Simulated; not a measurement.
Run report: C₆H₁₂HfO₆, single-point calculation

The run: single-point calculation of C₆H₁₂HfO₆ (cis-Hf(OMe)2(OAc)2). Method and program: RKS B2GP-PLYP/def2-mTZVPP.

The geometry comes from this level: r2SCAN-D4/def2-SVP.

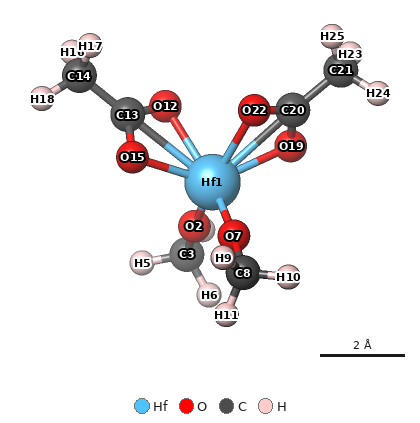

*The structure (ball-and-stick view, seen at a tilt; atoms are numbered from 1 in the order of the input). Sticks mark near contacts.*

The input:
```yaml
crystal:
  periodic: [false, false, false]
  atoms:
    - {symbol: Hf, position_ang: [0.311000, -0.007154, 0.336555]}
    - {symbol: O, position_ang: [0.164766, -0.603332, 2.163364]}
    - {symbol: C, position_ang: [0.018727, -1.188962, 3.414271]}
    - {symbol: H, position_ang: [-0.644895, -2.071287, 3.366114]}
    - {symbol: H, position_ang: [-0.420398, -0.472239, 4.132290]}
    - {symbol: H, position_ang: [0.995506, -1.515769, 3.815785]}
    - {symbol: O, position_ang: [2.142300, 0.564717, 0.150337]}
    - {symbol: C, position_ang: [3.396872, 1.141225, -0.000444]}
    - {symbol: H, position_ang: [3.336958, 2.078703, -0.582454]}
    - {symbol: H, position_ang: [4.081057, 0.454661, -0.532268]}
    - {symbol: H, position_ang: [3.847180, 1.375035, 0.981862]}
    - {symbol: O, position_ang: [-1.953315, 0.195838, 0.123114]}
    - {symbol: C, position_ang: [-1.824191, 1.452071, 0.137005]}
    - {symbol: C, position_ang: [-2.988566, 2.366146, -0.063383]}
    - {symbol: O, position_ang: [-0.644474, 1.942959, 0.292025]}
    - {symbol: H, position_ang: [-3.924977, 1.861453, 0.204397]}
    - {symbol: H, position_ang: [-3.028891, 2.634589, -1.131726]}
    - {symbol: H, position_ang: [-2.852379, 3.292767, 0.509423]}
    - {symbol: O, position_ang: [0.227155, -1.935407, -0.656147]}
    - {symbol: C, position_ang: [0.059487, -1.421599, -1.824857]}
    - {symbol: C, position_ang: [-0.073947, -2.318770, -3.011982]}
    - {symbol: O, position_ang: [0.034519, -0.163719, -1.928579]}
    - {symbol: H, position_ang: [-0.732396, -3.163963, -2.768857]}
    - {symbol: H, position_ang: [0.918898, -2.735489, -3.245550]}
    - {symbol: H, position_ang: [-0.445983, -1.762473, -3.880283]}
basis:
  gaussian: {orbitals: def2-mTZVPP}
hamiltonian: {xc: {name: B2GP-PLYP}}
multiplicity: 3
output: {forces: true}
```

Run on 2 CPU threads, shared host.

Command:
```bash
dft run in.yaml --threads 2 --pin off --events-out ev --progress --plain --max-ram 22528MiB --backend cuda --devices 0, --max-vram 18GiB
```

The program's output:
```
Error: YAML parse error: error: line 32 column 1: unknown field `multiplicity`, expected one of crystal, accuracy, basis, kpoints, hamiltonian, magnetization, projection, total_charge, correlation, batch, efield, external_charges, scf, relax, neb, saddle, md, ramp, phonons, dielectric, real_time, elastic, magnetic_configurations, gw, evaluate, workflow, output, checkpoint, execution
  --> <input>:32:1
   |
30 |   gaussian: {orbitals: def2-mTZVPP}
31 | hamiltonian: {xc: {name: B2GP-PLYP}}
32 | multiplicity: 3
   | ^ unknown field `multiplicity`, expected one of crystal, accuracy, basis, kpoints, hamiltonian, magnetization, projection, total_charge, correlation, batch, efield, external_charges, scf, relax, neb, saddle, md, ramp, phonons, dielectric, real_time, elastic, magnetic_configurations, gw, evaluate, workflow, output, checkpoint, execution
33 | output: {forces: true}
   |
```

What the run reported:

```tsv
quantity	value
outcome	refused by the program
```

Diagnosis:

A setting was made wrong on purpose: key. The program refused the input: “YAML parse error: error: line 32 column 1: unknown field `multiplicity`, expected one of crystal, accuracy, basis, kpoints, hamiltonian, magnetization, projection, total_charge, correlation, batch, efield, external_charges, scf, relax, neb, saddle, md, ramp, phonons, dielectric, real_time, elastic, …”

The run behind this (25 atoms in its input) lasted 0.05 s of wall time on one NVIDIA H100 GPU, with 2 threads of AMD EPYC 7R13. The machine and GPU were shared with other jobs. The program was a development build.
